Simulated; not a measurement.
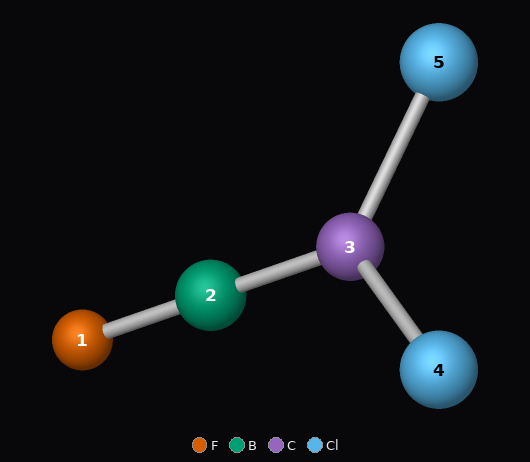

Atoms carry their numbers in the input. The geometry was computed by an optimisation with PBE0-D4/def2-TZVP. No frequency run is at hand to confirm it as a minimum.

List the bonds and their lengths.

```tsv
bond	length (Å)
F1–B2	1.277
B2–C3	1.389
C3–Cl4	1.722
C3–Cl5	1.722
```

The PBE0-D4/def2-TZVP run behind this (5 atoms in its input) took 11 s on 2 threads of Intel Xeon 6975P-C. The host was shared, so the time is rough. The program was a development build.
